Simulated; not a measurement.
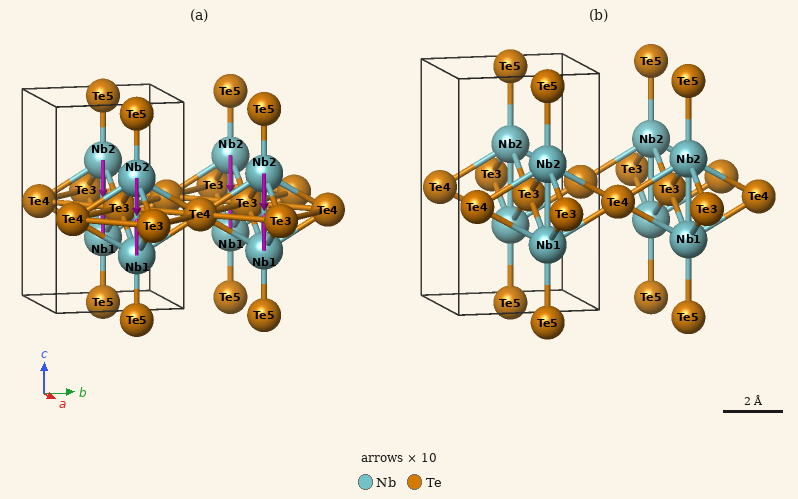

The structure of a crystal of Nb2Te3 (a generated structure, set up in P4/mmm) (coarse preliminary run) before (left) and after (right) a relaxation, at one scale. The purple arrows give the displacements (the part carried along by the change of the cell is left out), magnified 10 times.

A ball-and-stick model of the cell of the calculation, repeated 2 × 2 × 1 with one cell outlined, seen slightly off an axis.

Computed with an electronic-structure code, DFT PBE, scalar-relativistic, plane waves, PAW. Settings: plane-wave cutoff 420 eV; k-point mesh 4 × 4 × 4; occupations gaussian; smearing width 0.1 eV; no spin polarisation; cell and atoms relaxed; force threshold 0.04 eV/Å; at most 70 steps.

> Summarise the run.

The energy falls by 5.333 eV per cell of the calculation in 7 accepted moves (9 points after the start). The largest force component goes from 5.3 to 0.00017 eV/Å. The pressure goes from 34.73 to 0.03 GPa. At 2 points the geometry stayed and the basis and grid were re-selected for the new cell (energy shift of 28.8 meV per cell of the calculation at most each time). The largest moves relative to the cell, 0.13 Å, are those of Nb1 and Nb2. Nb1 goes along +c. Te stays in place. The drawn cell changes as follows: a = b 4.486 → 4.954 Å (+10.4 %), c 7.090 → 8.124 Å (+14.6 %); the volume changes by +39.7 %. Near-neighbour distances that change, for instance: Nb1–Te5 2.221 → 2.675 Å, Te3–Te4 3.172 → 3.503 Å, Nb1–Te3 2.605 → 2.839 Å, Nb1–Nb2 2.647 → 2.774 Å. Bond angles that change, for instance: Te3–Nb1–Te3 118.9° → 121.5°, Nb1–Te3–Nb1 118.9° → 121.5°, Nb1–Te3–Nb2 61.1° → 58.5°. The space group stays P4/mmm (No. 123). Cost: 81 s on 1 thread of Intel(R) Xeon(R) Platinum 8259CL CPU @ 2.50GHz (Skylake/Cascade Lake) (shared host), peak memory 0.56 GiB.
